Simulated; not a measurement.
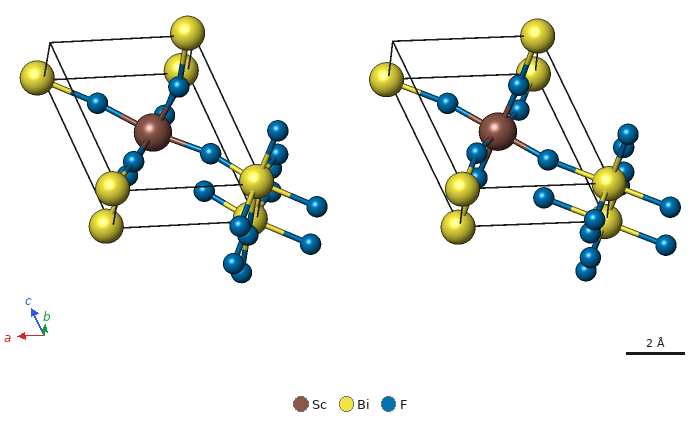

Two geometries of crystalline ScBiF6 (built on the MgZrF6-225 type type), drawn at one scale. One is the start of a relaxation, the other its converged end. The picture is a ball-and-stick view of the cell of the calculation, reduced to other axes, seen from a free direction. Lengths and directions refer to the drawn axes.

These are results of an electronic-structure code, DFT, PBEsol, plane waves, PAW, not measurements. Set-up: plane-wave cutoff 420 eV; k-point mesh 4 × 4 × 4; occupations fermi dirac; smearing width 0.05 eV; no spin polarisation; cell and atoms relaxed; force threshold 0.01 eV/Å; at most 120 steps.

Which geometry has the lower energy?

Answer. The right one is the relaxed one. Case: shaken. After 13 accepted moves (17 points after the start) the energy has fallen by 302 meV per atom. The largest force component goes from 7.4 to 0.0068 eV/Å. Pressure: 8.10 GPa at the start and 0.00 GPa at the end. The line search rejected the trial steps at points 8, 10 of the run, counted from 0. At 2 points the geometry stayed and the basis and grid were re-selected for the new cell (energy shift of 0.7 meV per atom at most each time). The atom that moves furthest relative to the cell is an F atom (0.42 Å roughly along [3 −1 −1]). Largest moves by element: F 0.42 Å, Bi 0.22 Å, Sc 0.13 Å. The volume changes by +1.1 %, with a 5.877 → 5.998 Å (+2.1 %), b 5.958 → 6.016 Å (+1.0 %), c 5.961 → 5.999 Å (+0.6 %), α 60.9° → 60.1°, β 61.8° → 60.2°, γ 61.4° → 60.4°. Among the contacts that change: Bi–F 1.870 → 2.260 Å, F–Sc 1.686 → 2.013 Å, F–Sc 2.309 → 2.013 Å, F–Sc 2.184 → 2.013 Å. Among the angles between lasting bonds that change: F–Bi–F 105.2° → 90.1°, F–Bi–F 165.6° → 180.0°, F–Sc–F 103.8° → 89.9°. The space group (tolerance 0.01 Å) goes from P1 (No. 1) to P-1 (No. 2).

Run time: the PBEsol relaxation behind this (8 atoms in its input) took 97 s of wall time on 4 threads of Arm Neoverse V1, with a peak memory of 0.58 GiB. Launch command: `dft run input.yaml --threads 4 --pin off --max-ram 4608MiB --backend cpu --events-out ev --progress --plain --runs-dir out`. The host was shared with other jobs. The program was a development build.
